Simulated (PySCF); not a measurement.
# Run report: Si3PH7O, EPR calculation

Si3PH7O, multiplicity 3, SMILES [SiH3]O[Si]P[SiH3], computed with UKS B3LYP, IGLO-III on O P Si, pcH-1 on H, non-relativistic, mean-field spin-orbit, GIAO (PySCF 2.14.0).

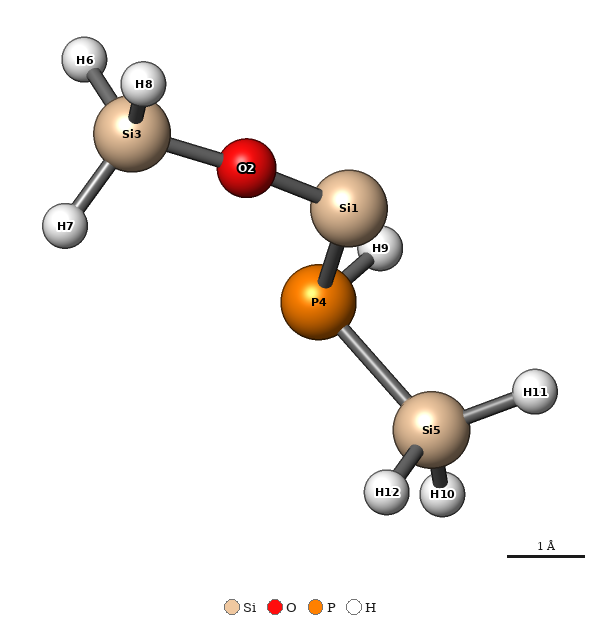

Figure 1. The structure as given in the input (ball-and-stick view, seen at a tilt; atoms are numbered from 1 in the order of the input).

### Input
```
{"job": {"kind": "epr"}, "charge": 0, "multiplicity": 3}
Si    -0.003478    -0.526647     0.991017
O     -1.545919    -0.835434     0.483370
Si    -3.088395    -0.831279    -0.112313
P      0.937708     1.365686     0.198055
Si     2.930734     0.471873    -0.402921
H     -3.878506     0.266710     0.520191
H     -3.056030    -0.626040    -1.590623
H     -3.729353    -2.141755     0.193150
H      1.378652     1.968591     1.419074
H      3.876411     1.585843    -0.725038
H      3.536521    -0.377780     0.665135
H      2.680152    -0.347401    -1.622210
```

The first line tells a small driver script what to run in PySCF; the rest is the geometry in Å.

Machine: 1 CPU thread, shared host.

Launched with:
```bash
OMP_NUM_THREADS=1 python <driver script> task.json out
```

### Output
```
UKS, coarse grid
  cycle   1  E = -1289.27857826  |g| = 6.29e-01
  cycle   2  E = -1288.56833341  |g| = 1.42e+00
  cycle   3  E = -1289.40067319  |g| = 1.32e-01
  cycle   4  E = -1289.40821736  |g| = 5.84e-02
  cycle   5  E = -1289.40995586  |g| = 2.35e-02
  cycle   6  E = -1289.41031595  |g| = 6.90e-03
  cycle   7  E = -1289.41035472  |g| = 1.61e-03
  cycle   8  E = -1289.41035915  |g| = 8.08e-04
UKS, final grid
  cycle   1  E = -1289.41035583  |g| = 8.25e-04
  cycle   2  E = -1289.41035557  |g| = 1.23e-03
  cycle   3  E = -1289.41035637  |g| = 1.64e-04
  cycle   4  E = -1289.41035639  |g| = 8.37e-05
  cycle   5  E = -1289.41035641  |g| = 5.74e-05
  cycle   6  E = -1289.41035641  |g| = 9.96e-06
E = -1289.41035641 Eh   <S^2> = 2.0056 (exact 2.0000)
g shifts (ppm)      1          2          3
  rmc          -157       -157       -157
  gc             33         25         32
  oz_so       -1896        106       1407
  total       -2021        -26       1282
hyperfine (MHz)  atom isotope    a_iso     a_fc   dipolar eigenvalues
    0  29Si    -459.11    -460.54    -69.61     -0.19     69.79
    1   17O     -40.31     -40.29     -7.42     -3.15     10.57
    2  29Si      -3.76      -3.79     -2.17      0.80      1.36
    3   31P     -23.94     -23.23    -72.60    -67.62    140.22
    4  29Si     -28.34     -28.36     -2.00      0.75      1.24
    5    1H       3.78       3.78     -1.07     -0.86      1.93
    6    1H       4.09       4.09     -1.06     -0.82      1.88
    7    1H      -0.98      -0.98     -0.98     -0.97      1.95
    8    1H      31.63      31.61     -5.03      0.65      4.39
    9    1H      16.55      16.55     -1.18     -0.63      1.80
   10    1H       2.47       2.47     -1.80     -0.94      2.75
   11    1H      -0.85      -0.85     -1.93     -0.63      2.56
zero-field splitting (cm-1)  D = -0.4382  E = -0.0253  (spin-spin 0.1286, spin-orbit -0.5577)
```

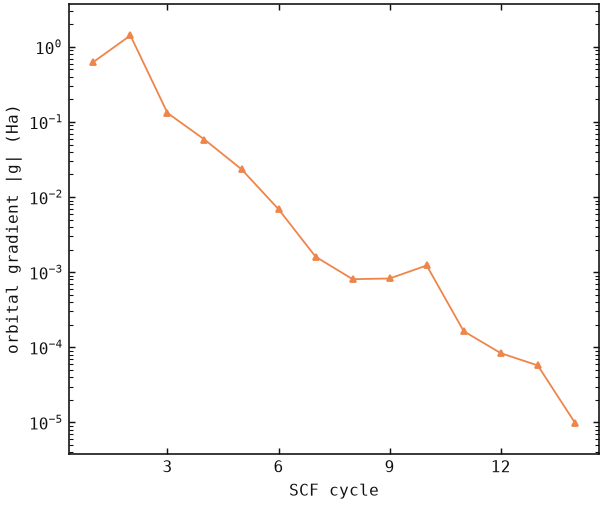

Figure 2. Convergence of the self-consistent field: orbital gradient |g| against the SCF cycle. All cycles printed in the log are drawn one after another.

### Results in brief

```csv
quantity,value
outcome,converged
total energy,−1289.410356 hartree
⟨S²⟩,2.006
isotropic g,2.0021
wall time,2.1 min
peak memory,1.1 GiB
```

Hardware used: one thread of Arm Neoverse V1. The machine was shared with other jobs.
